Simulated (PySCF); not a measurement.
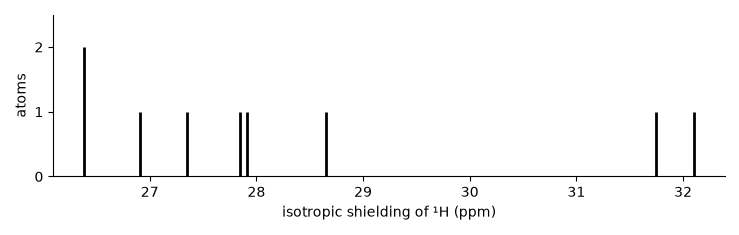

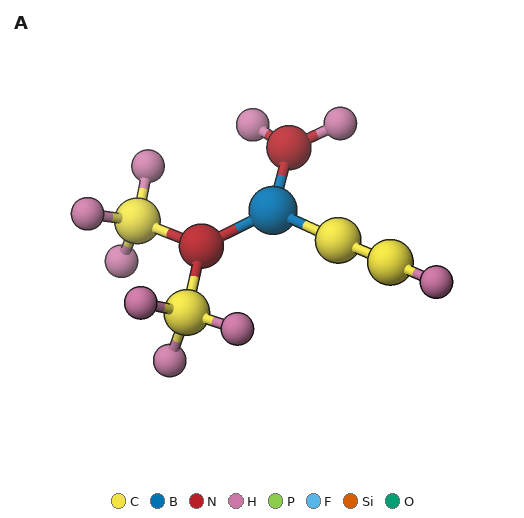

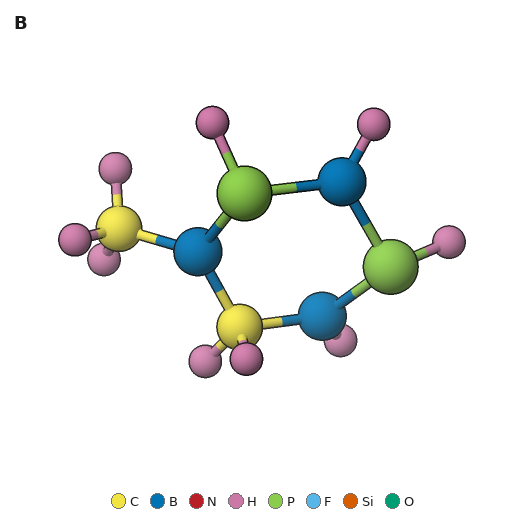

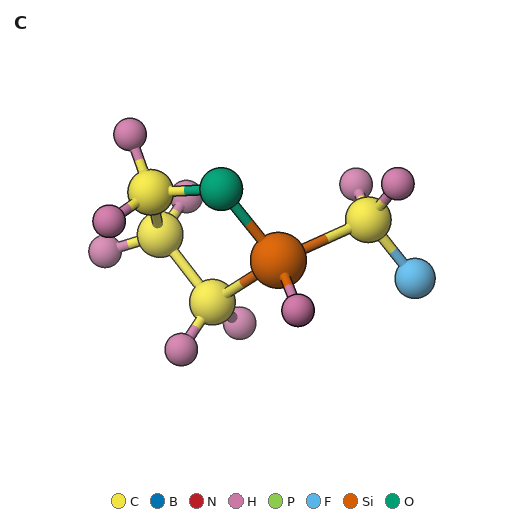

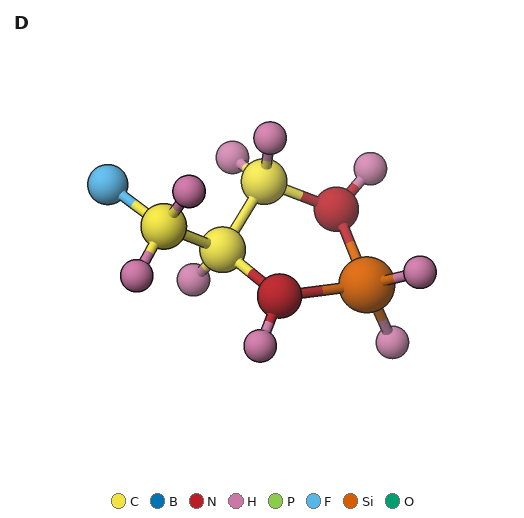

The sticks are computed shieldings of one of the molecules, for one fixed geometry (GFN2-xTB) with near-equal lines merged to their mean. Low shielding means a high chemical shift. Method: GIAO PBE0/pcSseg-1 NMR shielding, non-relativistic, gas phase (PySCF 2.14.0).

Question: Which molecule gives this pattern?

Answer: D, `FC[C@H]1CN[SiH2]N1`. Its 9 H atoms give lines at 26.38 (2 atoms), 26.91, 27.35, 27.84, 27.92, 28.65, 31.75, 32.10 ppm.

The geometry is semi-empirical. Around B, P, Si such bond lengths and angles can be off by a tenth of an ångström or more and by several degrees, and values that hang on the shape move with them.

Timing: 4 timed runs behind this (PBE0/pcSseg-1 NMR shielding; inputs of 16 atoms) took 11 to 46 s of wall time each, on one thread of various AMD EPYC and Intel Xeon processors. The hosts were shared with other jobs, which can slow a run.
